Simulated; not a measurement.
# C6H15B (SMILES CCB(CC)CC): a chain of runs, part 2 of 3

### 3 The doublet cation: a structure relaxation at U-wB97X-V/def2-SVP (start density atoms) (run 2)

Input file molecule.yaml:

```yaml
crystal:
  periodic: [false, false, false]
  atoms:
    - {symbol: C, position_ang: [-0.873420, -2.126590, -1.404660]}
    - {symbol: C, position_ang: [-0.260370, -0.749010, -1.624670]}
    - {symbol: B, position_ang: [0.212770, 0.082420, -0.377120]}
    - {symbol: C, position_ang: [0.214940, 1.650390, -0.507380]}
    - {symbol: C, position_ang: [1.018640, 2.469940, 0.492670]}
    - {symbol: C, position_ang: [0.623380, -0.617940, 0.969640]}
    - {symbol: C, position_ang: [-0.592860, -0.600330, 1.911370]}
    - {symbol: H, position_ang: [-0.232820, -2.760730, -0.787180]}
    - {symbol: H, position_ang: [-1.839780, -2.054050, -0.898660]}
    - {symbol: H, position_ang: [-1.042210, -2.653110, -2.347400]}
    - {symbol: H, position_ang: [0.678100, -0.861380, -2.198260]}
    - {symbol: H, position_ang: [-0.897730, -0.143500, -2.280320]}
    - {symbol: H, position_ang: [-0.852160, 1.923550, -0.438870]}
    - {symbol: H, position_ang: [0.477270, 1.928370, -1.536770]}
    - {symbol: H, position_ang: [0.905070, 3.544520, 0.327830]}
    - {symbol: H, position_ang: [0.711400, 2.263920, 1.521200]}
    - {symbol: H, position_ang: [2.086020, 2.242010, 0.426060]}
    - {symbol: H, position_ang: [1.450860, -0.094440, 1.459600]}
    - {symbol: H, position_ang: [0.939100, -1.655440, 0.823090]}
    - {symbol: H, position_ang: [-1.442310, -1.136870, 1.480690]}
    - {symbol: H, position_ang: [-0.360230, -1.072380, 2.868830]}
    - {symbol: H, position_ang: [-0.923660, 0.420670, 2.120310]}
basis:
  gaussian:
    orbitals: def2-SVP
total_charge: 1
magnetization:
  spin_polarized: true
  initial_magnetization: 1
hamiltonian:
  xc: {name: wB97X-V}
relax: {}
```

Launch:

```console
$ dft run molecule.yaml --threads 8 --pin off --max-ram 17400MiB --events-out events.jsonl --progress --plain --runs-dir runs
```

Output:

```text
Warning: RAYON_NUM_THREADS=8 ignored (pool sized by the plan → 8); use --threads N
The last accepted step is kept in runs//last_step.txt (removed where the run ends without a failure and the disk answers)
Functional definition: wB97X-V
  name "wB97X-V"
  parameter omega = 0.3/bohr
  parameter cx = 0.167
  parameter cx1 = 0.603
  parameter cx2 = 1.194
  parameter css0 = 0.556
  parameter css1 = -0.257
  parameter cos0 = 1.219
  parameter cos1 = -1.850
  parameter b = 6.0
  parameter c = 0.01
  exchange = spin_sum(e_x_unif_sr(omega)*poly(b97_u_x, 1 - cx, cx1, cx2)) + cx*exact_x_sr(omega) + exact_x_lr(omega)
  correlation = spin_sum(e_c_pw_same_spin*poly(b97_u_same, css0, css1))
      + integral(e_c_pw_opposite_spin*poly(b97_u_opposite, cos0, cos1)) + vv10(b, c)
1988 factors; integrals over basis functions are off by at most 3.6e-4 eV
637 factors; integrals over basis functions are off by at most 3.1e-7 eV
mean field evaluation 1: about -7118.6127 eV, gradient 4.0e1 eV
mean field evaluation 2: about -7123.3888 eV, gradient 2.6e1 eV
mean field evaluation 4: about -7126.7345 eV, gradient 6.8e-1 eV
mean field evaluation 8: about -7126.7831 eV, gradient 6.7e-2 eV
mean field evaluation 16: about -7126.7834 eV, gradient 3.5e-3 eV
mean field evaluation 32: about -7126.7432 eV, gradient 1.7e-1 eV
mean field -7126.78342814 eV, -261.9044602769 hartree, gradient 4.1e-6 eV, S^2 0.754114; 2 other end points of the search recorded, 0 dependent functions left out
the calculation of the forces begins
reference -7126.78342604 eV, -261.9044601996 hartree; 28, 27 occupied and 145, 146 virtual orbitals, 1988 factors
relax step   1: F+E_penalty+E_count = -7126.78342814 eV  Δ(F+E_penalty+E_count) = +0.000e0 eV  max|allowed force component| = 4.092e0 eV/Å  Δτ_max = 0.0000 Å  (113 SCF iters, accepted)
these checks for a lower state are left out or cut short: starts, cluster_reference, orbital_swaps, neighbouring_geometries, increment
1988 factors; integrals over basis functions are off by at most 3.7e-4 eV
637 factors; integrals over basis functions are off by at most 3.2e-7 eV
mean field -7127.43959594 eV, -261.9285739986 hartree, gradient 2.0e-5 eV, S^2 0.754226; 0 other end points of the search recorded, 0 dependent functions left out
the calculation of the forces begins
reference -7127.43959383 eV, -261.9285739212 hartree; 28, 27 occupied and 145, 146 virtual orbitals, 1988 factors
relax step   2: F+E_penalty+E_count = -7127.43959594 eV  Δ(F+E_penalty+E_count) = -6.562e-1 eV  max|allowed force component| = 1.940e0 eV/Å  Δτ_max = 0.1931 Å  (43 SCF iters, accepted)
these checks for a lower state are left out or cut short: starts, cluster_reference, orbital_swaps, neighbouring_geometries, increment
1988 factors; integrals over basis functions are off by at most 3.6e-4 eV
637 factors; integrals over basis functions are off by at most 3.1e-7 eV
mean field -7127.58996488 eV, -261.9340999552 hartree, gradient 2.0e-5 eV, S^2 0.754289; 0 other end points of the search recorded, 0 dependent functions left out
the calculation of the forces begins
reference -7127.58996279 eV, -261.9340998784 hartree; 28, 27 occupied and 145, 146 virtual orbitals, 1988 factors
relax step   3: F+E_penalty+E_count = -7127.58996488 eV  Δ(F+E_penalty+E_count) = -1.504e-1 eV  max|allowed force component| = 9.078e-1 eV/Å  Δτ_max = 0.0714 Å  (40 SCF iters, accepted)
these checks for a lower state are left out or cut short: starts, cluster_reference, orbital_swaps, neighbouring_geometries, increment
1988 factors; integrals over basis functions are off by at most 3.6e-4 eV
637 factors; integrals over basis functions are off by at most 3.1e-7 eV
mean field -7127.59320931 eV, -261.9342191858 hartree, gradient 2.2e-5 eV, S^2 0.754171; 0 other end points of the search recorded, 0 dependent functions left out
the calculation of the forces begins
reference -7127.59320723 eV, -261.9342191094 hartree; 28, 27 occupied and 145, 146 virtual orbitals, 1988 factors
relax step   4: F+E_penalty+E_count = -7127.59320931 eV  Δ(F+E_penalty+E_count) = -3.244e-3 eV  max|allowed force component| = 1.037e0 eV/Å  Δτ_max = 0.0532 Å  (39 SCF iters, accepted)
these checks for a lower state are left out or cut short: starts, cluster_reference, orbital_swaps, neighbouring_geometries, increment
1988 factors; integrals over basis functions are off by at most 3.6e-4 eV
637 factors; integrals over basis functions are off by at most 3.2e-7 eV
mean field evaluation 64: about -7127.6036 eV, gradient 2.3e-2 eV
mean field -7127.63920713 eV, -261.9359095745 hartree, gradient 1.1e-5 eV, S^2 0.754200; 0 other end points of the search recorded, 0 dependent functions left out
the calculation of the forces begins
reference -7127.63920504 eV, -261.9359094978 hartree; 28, 27 occupied and 145, 146 virtual orbitals, 1988 factors
relax step   5: F+E_penalty+E_count = -7127.63920713 eV  Δ(F+E_penalty+E_count) = -4.600e-2 eV  max|allowed force component| = 1.026e-1 eV/Å  Δτ_max = 0.0567 Å  (39 SCF iters, accepted)
these checks for a lower state are left out or cut short: starts, cluster_reference, orbital_swaps, neighbouring_geometries, increment
1988 factors; integrals over basis functions are off by at most 3.6e-4 eV
637 factors; integrals over basis functions are off by at most 3.2e-7 eV
mean field -7127.64138965 eV, -261.9359897809 hartree, gradient 7.9e-5 eV, S^2 0.754182; 0 other end points of the search recorded, 0 dependent functions left out
the calculation of the forces begins
reference -7127.64138757 eV, -261.9359897042 hartree; 28, 27 occupied and 145, 146 virtual orbitals, 1988 factors
relax step   6: F+E_penalty+E_count = -7127.64138965 eV  Δ(F+E_penalty+E_count) = -2.183e-3 eV  max|allowed force component| = 4.679e-2 eV/Å  Δτ_max = 0.0200 Å  (36 SCF iters, accepted)
these checks for a lower state are left out or cut short: starts, cluster_reference, orbital_swaps, neighbouring_geometries, increment
1988 factors; integrals over basis functions are off by at most 3.6e-4 eV
637 factors; integrals over basis functions are off by at most 3.2e-7 eV
mean field -7127.64194228 eV, -261.9360100897 hartree, gradient 1.8e-5 eV, S^2 0.754172; 0 other end points of the search recorded, 0 dependent functions left out
the calculation of the forces begins
reference -7127.64194020 eV, -261.9360100129 hartree; 28, 27 occupied and 145, 146 virtual orbitals, 1988 factors
relax step   7: F+E_penalty+E_count = -7127.64194228 eV  Δ(F+E_penalty+E_count) = -5.526e-4 eV  max|allowed force component| = 2.303e-2 eV/Å  Δτ_max = 0.0199 Å  (34 SCF iters, accepted)
these checks for a lower state are left out or cut short: starts, cluster_reference, orbital_swaps, neighbouring_geometries, increment
1988 factors; integrals over basis functions are off by at most 3.6e-4 eV
637 factors; integrals over basis functions are off by at most 3.2e-7 eV
mean field -7127.64240984 eV, -261.9360272720 hartree, gradient 8.3e-5 eV, S^2 0.754173; 0 other end points of the search recorded, 0 dependent functions left out
the calculation of the forces begins
reference -7127.64240775 eV, -261.9360271953 hartree; 28, 27 occupied and 145, 146 virtual orbitals, 1988 factors
relax step   8: F+E_penalty+E_count = -7127.64240984 eV  Δ(F+E_penalty+E_count) = -4.676e-4 eV  max|allowed force component| = 1.483e-2 eV/Å  Δτ_max = 0.0312 Å  (34 SCF iters, accepted)
these checks for a lower state are left out or cut short: starts, cluster_reference, orbital_swaps, neighbouring_geometries, increment
1988 factors; integrals over basis functions are off by at most 3.6e-4 eV
637 factors; integrals over basis functions are off by at most 3.2e-7 eV
mean field -7127.64286943 eV, -261.9360441618 hartree, gradient 1.5e-5 eV, S^2 0.754178; 0 other end points of the search recorded, 0 dependent functions left out
the calculation of the forces begins
reference -7127.64286734 eV, -261.9360440850 hartree; 28, 27 occupied and 145, 146 virtual orbitals, 1988 factors
relax step   9: F+E_penalty+E_count = -7127.64286943 eV  Δ(F+E_penalty+E_count) = -4.596e-4 eV  max|allowed force component| = 3.417e-2 eV/Å  Δτ_max = 0.0564 Å  (38 SCF iters, accepted)
these checks for a lower state are left out or cut short: starts, cluster_reference, orbital_swaps, neighbouring_geometries, increment
1988 factors; integrals over basis functions are off by at most 3.6e-4 eV
637 factors; integrals over basis functions are off by at most 3.2e-7 eV
mean field evaluation 96: about -7127.6431 eV, gradient 3.2e-5 eV
mean field -7127.64310765 eV, -261.9360529161 hartree, gradient 8.1e-5 eV, S^2 0.754181; 0 other end points of the search recorded, 0 dependent functions left out
the calculation of the forces begins
reference -7127.64310556 eV, -261.9360528393 hartree; 28, 27 occupied and 145, 146 virtual orbitals, 1988 factors
relax step  10: F+E_penalty+E_count = -7127.64310765 eV  Δ(F+E_penalty+E_count) = -2.382e-4 eV  max|allowed force component| = 3.073e-2 eV/Å  Δτ_max = 0.0268 Å  (36 SCF iters, accepted)
these checks for a lower state are left out or cut short: starts, cluster_reference, orbital_swaps, neighbouring_geometries, increment
1988 factors; integrals over basis functions are off by at most 3.6e-4 eV
637 factors; integrals over basis functions are off by at most 3.2e-7 eV
mean field -7127.64338417 eV, -261.9360630779 hartree, gradient 8.1e-5 eV, S^2 0.754184; 0 other end points of the search recorded, 0 dependent functions left out
the calculation of the forces begins
reference -7127.64338208 eV, -261.9360630012 hartree; 28, 27 occupied and 145, 146 virtual orbitals, 1988 factors
relax step  11: F+E_penalty+E_count = -7127.64338417 eV  Δ(F+E_penalty+E_count) = -2.765e-4 eV  max|allowed force component| = 1.439e-2 eV/Å  Δτ_max = 0.0320 Å  (36 SCF iters, accepted)
these checks for a lower state are left out or cut short: starts, cluster_reference, orbital_swaps, neighbouring_geometries, increment
1988 factors; integrals over basis functions are off by at most 3.6e-4 eV
637 factors; integrals over basis functions are off by at most 3.2e-7 eV
mean field -7127.64364868 eV, -261.9360727984 hartree, gradient 8.3e-5 eV, S^2 0.754186; 0 other end points of the search recorded, 0 dependent functions left out
the calculation of the forces begins
reference -7127.64364659 eV, -261.9360727217 hartree; 28, 27 occupied and 145, 146 virtual orbitals, 1988 factors
relax step  12: F+E_penalty+E_count = -7127.64364868 eV  Δ(F+E_penalty+E_count) = -2.645e-4 eV  max|allowed force component| = 4.101e-2 eV/Å  Δτ_max = 0.0704 Å  (33 SCF iters, accepted)
these checks for a lower state are left out or cut short: starts, cluster_reference, orbital_swaps, neighbouring_geometries, increment
1988 factors; integrals over basis functions are off by at most 3.6e-4 eV
637 factors; integrals over basis functions are off by at most 3.2e-7 eV
mean field -7127.64375580 eV, -261.9360767353 hartree, gradient 7.9e-5 eV, S^2 0.754182; 0 other end points of the search recorded, 0 dependent functions left out
the calculation of the forces begins
reference -7127.64375371 eV, -261.9360766585 hartree; 28, 27 occupied and 145, 146 virtual orbitals, 1988 factors
relax step  13: F+E_penalty+E_count = -7127.64375580 eV  Δ(F+E_penalty+E_count) = -1.071e-4 eV  max|allowed force component| = 4.929e-2 eV/Å  Δτ_max = 0.0321 Å  (34 SCF iters, accepted)
these checks for a lower state are left out or cut short: starts, cluster_reference, orbital_swaps, neighbouring_geometries, increment
1988 factors; integrals over basis functions are off by at most 3.6e-4 eV
637 factors; integrals over basis functions are off by at most 3.2e-7 eV
mean field -7127.64397178 eV, -261.9360846722 hartree, gradient 6.6e-6 eV, S^2 0.754180; 0 other end points of the search recorded, 0 dependent functions left out
the calculation of the forces begins
reference -7127.64396969 eV, -261.9360845955 hartree; 28, 27 occupied and 145, 146 virtual orbitals, 1988 factors
relax step  14: F+E_penalty+E_count = -7127.64397178 eV  Δ(F+E_penalty+E_count) = -2.160e-4 eV  max|allowed force component| = 2.960e-2 eV/Å  Δτ_max = 0.0069 Å  (32 SCF iters, accepted)
these checks for a lower state are left out or cut short: starts, cluster_reference, orbital_swaps, neighbouring_geometries, increment
1988 factors; integrals over basis functions are off by at most 3.6e-4 eV
637 factors; integrals over basis functions are off by at most 3.2e-7 eV
mean field -7127.64414753 eV, -261.9360911309 hartree, gradient 1.3e-5 eV, S^2 0.754176; 0 other end points of the search recorded, 0 dependent functions left out
the calculation of the forces begins
reference -7127.64414544 eV, -261.9360910541 hartree; 28, 27 occupied and 145, 146 virtual orbitals, 1988 factors
relax step  15: F+E_penalty+E_count = -7127.64414753 eV  Δ(F+E_penalty+E_count) = -1.757e-4 eV  max|allowed force component| = 8.324e-3 eV/Å  Δτ_max = 0.0256 Å  (33 SCF iters, accepted)
these checks for a lower state are left out or cut short: starts, cluster_reference, orbital_swaps, neighbouring_geometries, increment
1988 factors; integrals over basis functions are off by at most 3.6e-4 eV
637 factors; integrals over basis functions are off by at most 3.2e-7 eV
mean field evaluation 128: about -7127.6442 eV, gradient 1.6e-3 eV
mean field -7127.64419531 eV, -261.9360928870 hartree, gradient 2.0e-5 eV, S^2 0.754174; 0 other end points of the search recorded, 0 dependent functions left out
the calculation of the forces begins
reference -7127.64419323 eV, -261.9360928103 hartree; 28, 27 occupied and 145, 146 virtual orbitals, 1988 factors
relax step  16: F+E_penalty+E_count = -7127.64419531 eV  Δ(F+E_penalty+E_count) = -4.779e-5 eV  max|allowed force component| = 5.564e-3 eV/Å  Δτ_max = 0.0203 Å  (32 SCF iters, accepted)
1988 factors; integrals over basis functions are off by at most 3.6e-4 eV
637 factors; integrals over basis functions are off by at most 3.2e-7 eV
mean field -7127.64419531 eV, -261.9360928870 hartree, gradient 2.0e-5 eV, S^2 0.754174; 1 other end points of the search recorded, 0 dependent functions left out
the calculation of the forces begins
reference -7127.64419323 eV, -261.9360928103 hartree; 28, 27 occupied and 145, 146 virtual orbitals, 1988 factors
Total energy: -7127.64419323 eV, -261.9360928103 hartree
Atom 0 at    -0.962868    -2.152411    -1.320728 Å, force     0.001026     0.002804    -0.001460 eV/Å
Atom 1 at    -0.222533    -0.851706    -1.643401 Å, force    -0.000826    -0.001731     0.000943 eV/Å
Atom 2 at     0.157810     0.188523    -0.566268 Å, force     0.005408    -0.001362    -0.004358 eV/Å
Atom 3 at     0.222318     1.725397    -0.478257 Å, force    -0.001326     0.004785     0.005564 eV/Å
Atom 4 at     0.987644     2.486228     0.604155 Å, force    -0.002782    -0.004289    -0.002568 eV/Å
Atom 5 at     0.674054    -0.631701     0.979518 Å, force     0.002371    -0.000083     0.000902 eV/Å
Atom 6 at    -0.557114    -0.601782     1.827497 Å, force    -0.002163    -0.000081    -0.000082 eV/Å
Atom 7 at    -0.397362    -2.789707    -0.621572 Å, force     0.000134    -0.000546     0.000080 eV/Å
Atom 8 at    -1.956989    -1.954707    -0.890467 Å, force    -0.000361     0.000020     0.000424 eV/Å
Atom 9 at    -1.113156    -2.739229    -2.238644 Å, force    -0.000375    -0.000146     0.000151 eV/Å
Atom 10 at     0.756589    -1.063633    -2.129240 Å, force    -0.001540     0.000531     0.000879 eV/Å
Atom 11 at    -0.787939    -0.250005    -2.387489 Å, force     0.000056     0.000009    -0.000670 eV/Å
Atom 12 at    -0.862285     1.984294    -0.463436 Å, force     0.001384     0.000417    -0.000479 eV/Å
Atom 13 at     0.560883     2.020382    -1.495139 Å, force    -0.000062    -0.002143     0.000242 eV/Å
Atom 14 at     0.875180     3.571221     0.464909 Å, force    -0.000163     0.000371    -0.000255 eV/Å
Atom 15 at     0.612804     2.248724     1.612983 Å, force     0.000544     0.000210    -0.000565 eV/Å
Atom 16 at     2.065849     2.261701     0.567018 Å, force    -0.000906     0.000313     0.000363 eV/Å
Atom 17 at     1.497066     0.038857     1.272014 Å, force     0.000056     0.000014    -0.000614 eV/Å
Atom 18 at     1.000825    -1.618409     0.621225 Å, force    -0.001519     0.000712     0.000349 eV/Å
Atom 19 at    -1.385750    -1.201326     1.420167 Å, force     0.000571     0.000367    -0.000029 eV/Å
Atom 20 at    -0.266844    -1.085188     2.787302 Å, force     0.000607     0.000679     0.000660 eV/Å
Atom 21 at    -0.898181     0.414494     2.077853 Å, force    -0.000134    -0.000852     0.000525 eV/Å
Dipole moment:     0.083952    -0.063205     0.062840 e Å
```

Run time: 2.3 min. Hardware: 8 threads of Arm Neoverse V2, shared host; peak memory 1.2 GiB.

Step by step:

```csv
step,energy from the first frame kept (eV),largest force (eV/Å)
1,0.0000,4.8441
2,-0.6562,2.2216
3,-0.8065,0.9940
4,-0.8098,1.0947
5,-0.8558,0.1215
6,-0.8580,0.0470
7,-0.8585,0.0243
8,-0.8590,0.0175
9,-0.8594,0.0376
10,-0.8597,0.0332
11,-0.8600,0.0183
12,-0.8602,0.0484
13,-0.8603,0.0567
14,-0.8605,0.0340
15,-0.8607,0.0101
16,-0.8608,0.0075
```

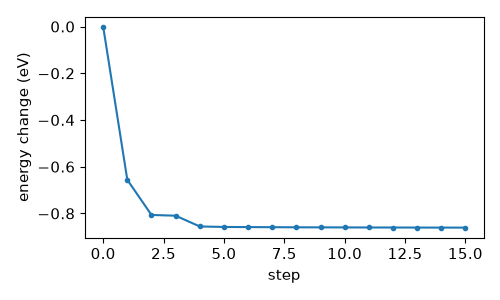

Energy along the run.

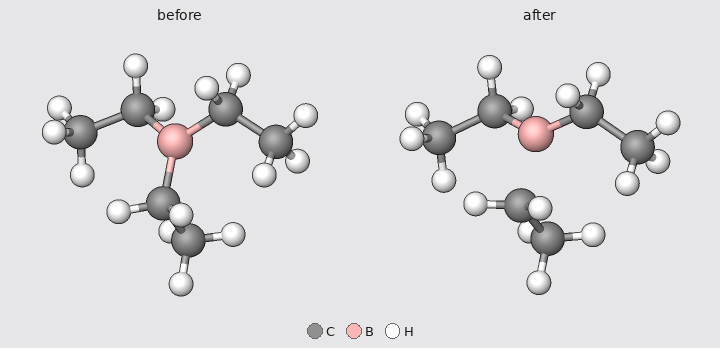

Before and after, at one scale.

After the run. Some bond lengths: C1–C2 1.531 Å, C2–B3 1.545 Å, B3–C4 1.541 Å, C4–C5 1.528 Å, B3–C6 1.824 Å, C6–C7 1.495 Å, C1–H8 1.102 Å, C1–H9 1.101 Å, C1–H10 1.100 Å, C2–H11 1.113 Å, C2–H12 1.111 Å, C4–H13 1.115 Å, C4–H14 1.112 Å, C5–H15 1.100 Å, C5–H16 1.102 Å, C5–H17 1.102 Å. Some angles: C1–C2–B3 123.0°, C2–B3–C4 136.2°, C2–B3–C6 111.0°, C4–B3–C6 112.8°, B3–C4–C5 123.9°, B3–C6–C7 103.8°, C1–C2–H11 110.8°, C1–C2–H12 110.8°, B3–C2–H11 102.5°, B3–C2–H12 103.1°.

Runs 3 to 7 aren't shown in full; the table further down has their settings and results.

[end of part 2 of 3]
